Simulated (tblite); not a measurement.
**CH5BSSi (SMILES C[SiH]1BS1) at GFN2-xTB**

Aim: the energy change on altering one bond length of CH5BSSi at GFN2-xTB, from 2 runs. Input form: a Python script.

Program for the calculation: tblite 0.8.0.

29 further runs of the same task are left out: 29 set aside as unsound or not needed.

**1. The molecule**

CH5BSSi: 9 atoms, total charge 0, spin state singlet. SMILES: `C[SiH]1BS1`. Geometry: optimised at GFN2-xTB.

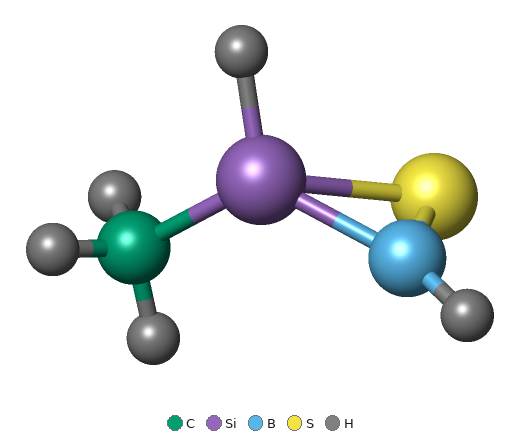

Viewed from a chosen angle; carbon teal, silicon purple, boron blue, sulfur yellow, hydrogen grey.

**2. The harmonic vibrations at GFN2-xTB**

Contents of molecule.xyz:

```xyz
9
start geometry
C     -0.465687     1.375058    -0.022267
Si     0.387626    -0.246129    -0.526879
B      0.849057    -1.659041     0.669091
S     -0.805838    -2.032149     0.248816
H     -0.647411     1.409990     1.049359
H      0.150540     2.231158    -0.282439
H     -1.423972     1.494774    -0.522681
H      0.359158    -0.374173    -1.985705
H      1.596526    -2.199488     1.372705
```

Contents of run.py:

```python
# GFN2-xTB harmonic vibrations
import json
import numpy as np
from tblite.interface import Calculator
from tblite.interface import symbols_to_numbers
from ase.data import atomic_masses

symbols = list(map(str, np.loadtxt("molecule.xyz", skiprows=2, usecols=0, dtype=str, ndmin=1)))
numbers = np.array(symbols_to_numbers(symbols))
positions = np.loadtxt("molecule.xyz", skiprows=2, usecols=(1, 2, 3), ndmin=2) / 0.52917721

calculator = Calculator("GFN2-xTB", numbers, positions, charge=0, uhf=0)
calculator.set("verbosity", 0)
calculator.set("accuracy", 0.01)
res = calculator.singlepoint()
h = 0.005  # bohr
n = positions.size
H, D = np.zeros((n, n)), np.zeros((n, 3))
for a in range(n):
    g, d = [], []
    for sign in (1, -1):
        x = positions.ravel().copy()
        x[a] += sign * h
        calculator.update(x.reshape(-1, 3))
        y = calculator.singlepoint()
        g.append(y.get('gradient').ravel())
        d.append(y.get('dipole'))
    H[a], D[a] = (g[0] - g[1]) / (2 * h), (d[0] - d[1]) / (2 * h)
mass = np.repeat(atomic_masses[numbers], 3)
H = (H + H.T) / 2 / np.sqrt(np.outer(mass, mass))
# project out translations and rotations
com = positions - atomic_masses[numbers] @ positions / atomic_masses[numbers].sum()
T = [np.tile(v, len(numbers)) for v in np.eye(3)] + [np.cross(com, v).ravel() for v in np.eye(3)]
U, sv, _ = np.linalg.svd((np.array(T) * np.sqrt(mass)).T)
Q = U[:, (sv > 1e-3 * sv.max()).sum():]
w, V = np.linalg.eigh(Q.T @ H @ Q)
freq = np.sign(w) * np.sqrt(np.abs(w)) * 5140.487
inten = (((Q @ V).T / np.sqrt(mass)) @ D) ** 2
inten = inten.sum(axis=1) * 974.88
print(f"E = {res.get('energy'):.8f} Eh, max gradient {np.abs(res.get('gradient')).max():.2e} Eh/bohr")
print("mode   frequency/cm^-1   IR/(km/mol)")
for i, (v, s) in enumerate(zip(freq, inten), 1):
    print(f"{i:4d} {v:14.2f} {s:14.3f}")
zpe = freq[freq > 0].sum() / 2 / 219474.63
print(f"imaginary modes: {(freq < -10).sum()}, zero-point energy {zpe:.6f} Eh = {zpe * 627.5095:.4f} kcal/mol")
out = {k: np.asarray(res.get(k)).tolist() for k in ("energy", "gradient", "charges", "dipole", "orbital-energies", "orbital-occupations")}
out.update(symbols=symbols, positions=(positions * 0.529177210903).tolist(), frequencies=freq.tolist(), intensities=inten.tolist(), zpe=zpe)
json.dump(out, open("results.json", "w"))
```

Launch:

```bash
$ python run.py
```

Output:

```text
E = -10.89051676 Eh, max gradient 1.76e-05 Eh/bohr
mode   frequency/cm^-1   IR/(km/mol)
   1          98.41          0.502
   2         136.25          3.895
   3         178.17          3.807
   4         305.20         32.963
   5         481.75         34.182
   6         569.96         25.235
   7         645.57         59.611
   8         676.59         48.016
   9         757.10         65.434
  10         796.29         20.317
  11         828.23         89.458
  12         865.55        116.680
  13         935.45         60.057
  14        1366.21          9.420
  15        1473.00          0.660
  16        1477.27          1.270
  17        2248.34        266.995
  18        2716.95        100.785
  19        3020.52         11.833
  20        3026.40         16.926
  21        3038.00         16.346
imaginary modes: 0, zero-point energy 0.058415 Eh = 36.6560 kcal/mol
```

Run time: 1.6 s. Hardware: 1 thread of Intel Xeon at 2.50GHz (Skylake/Cascade Lake), shared host.

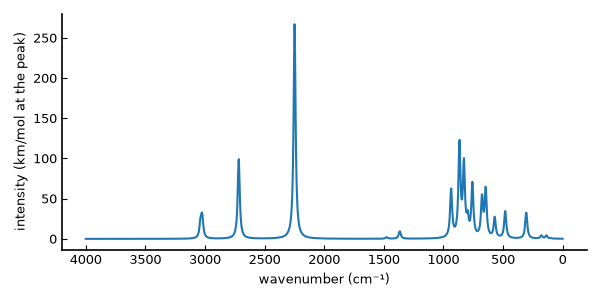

Harmonic infrared spectrum, unscaled, lines broadened by 10 cm⁻¹.

**3. The distorted shape: energy and forces at GFN2-xTB**

Contents of xtb_job.py:

```python
import json
import numpy as np
from tblite.interface import Calculator

symbols = ["C", "Si", "B", "S", "H", "H", "H", "H", "H"]
numbers = np.array([6, 14, 5, 16, 1, 1, 1, 1, 1])
positions = np.array([
    [-0.840097, 1.645756, -0.373651],
    [0.012593, 0.024396, -0.878201],
    [0.474493, -1.387844, 0.318129],
    [-1.179927, -1.762594, -0.102231],
    [-1.021927, 1.680496, 0.697539],
    [-0.223697, 2.501076, -0.633211],
    [-1.797947, 1.766966, -0.873521],
    [-0.014107, -0.104654, -2.337251],
    [1.597040, -2.199390, 1.371990],
]) / 0.52917721  # angstrom to bohr

xtb = Calculator("GFN2-xTB", numbers, positions, charge=0, uhf=0)
xtb.set("verbosity", 0)
xtb.set("accuracy", 0.1)
xtb.add("spin-polarization", 1.0)
wfn = xtb.singlepoint()

print(f"total energy: {wfn.get('energy'):.8f} Eh")
eps = np.atleast_2d(wfn.get("orbital-energies")) * 27.211386
occ = np.atleast_2d(wfn.get("orbital-occupations"))
filled = occ.sum(axis=0) if eps.shape[0] == 1 else occ[0]
homo = np.nonzero(filled > 0.5)[0].max()
print("  MO   occupation   energy/eV")
for i in range(max(0, homo - 4), min(eps.shape[1], homo + 5)):
    print(f"{i + 1:4d} {filled[i]:10.4f} {eps[0, i]:12.4f}")
mu = wfn.get("dipole") * 2.541746
print(f"dipole: {np.linalg.norm(mu):.4f} D, components " + " ".join(f"{c:.4f}" for c in mu))
q = wfn.get("charges")
g = wfn.get("gradient")
print("atom     charge      dE/dx        dE/dy        dE/dz   (Eh/bohr)")
for i, s in enumerate(symbols):
    print(f"{s:<2}{i + 1:<3} {q[i]:9.4f} {g[i, 0]:12.7f} {g[i, 1]:12.7f} {g[i, 2]:12.7f}")
print(f"gradient norm {np.linalg.norm(g):.6f} Eh/bohr")
out = {k: np.asarray(wfn.get(k)).tolist() for k in ("energy", "gradient", "charges", "dipole", "orbital-energies", "orbital-occupations")}
out.update(symbols=symbols, positions=(positions * 0.529177210903).tolist())
json.dump(out, open("results.json", "w"))
```

Launch:

```bash
$ python xtb_job.py
```

Output:

```text
total energy: -10.83450184 Eh
  MO   occupation   energy/eV
   7     1.0000     -11.9360
   8     1.0000     -11.6000
   9     1.0000     -11.0404
  10     1.0000     -10.6953
  11     1.0000      -9.9207
  12     0.0000      -7.2935
  13     0.0000      -6.3188
  14     0.0000      -5.2030
  15     0.0000      -4.1354
dipole: 3.9259 D, components 1.3723 3.4326 -1.3217
atom     charge      dE/dx        dE/dy        dE/dz   (Eh/bohr)
C 1     -0.1982   -0.0006501    0.0000592    0.0001964
Si2      0.4385   -0.0027158    0.0010308   -0.0017395
B 3      0.2140   -0.0329728    0.0276372   -0.0336968
S 4     -0.3627   -0.0060482    0.0026399   -0.0045378
H 5      0.0423   -0.0001157    0.0001648   -0.0002527
H 6      0.0299   -0.0002451   -0.0006323   -0.0000356
H 7      0.0550    0.0004715    0.0000858    0.0002645
H 8     -0.0625   -0.0005288   -0.0005747    0.0000936
H 9     -0.1563    0.0428049   -0.0304106    0.0397080
gradient norm 0.086011 Eh/bohr
```

Run time: 0.58 s. Hardware: 1 thread of Intel Xeon at 2.50GHz (Skylake/Cascade Lake), shared host.

**4. Summary of results**

Level: GFN2-xTB.

| quantity | value |
| --- | --- |
| first shape: total energy | -10.89052 Eh |
| first shape: dipole moment | 3.68 D |
| first shape: HOMO energy | -9.70 eV |
| first shape: LUMO energy | -7.10 eV |
| first shape: HOMO–LUMO gap | 2.60 eV |
| first shape: largest force on an atom | 0.001 eV/Å |
| first shape: lowest harmonic wavenumber | 98 cm⁻¹ |
| first shape: highest harmonic wavenumber | 3038 cm⁻¹ |
| first shape: zero-point energy | 153.4 kJ/mol |
| distorted shape: total energy | -10.83450 Eh |
| distorted shape: dipole moment | 3.93 D |
| distorted shape: HOMO energy | -9.92 eV |
| distorted shape: LUMO energy | -7.29 eV |
| distorted shape: HOMO–LUMO gap | 2.63 eV |
| distorted shape: largest force on an atom | 3.385 eV/Å |
| energy change with the B3–H9 bond stretched from 1.160 to 1.741 Å | 1.524 eV |

In words: With the B3–H9 bond stretched from 1.160 to 1.741 Å the energy rises by 1.52 eV (147 kJ/mol). All 21 modes (first shape) are real, so the shape is a minimum at this level. Mulliken charges (first shape) run from -0.39 on S4 to +0.43 on Si2. Mulliken charges (distorted shape) run from -0.36 on S4 to +0.44 on Si2.
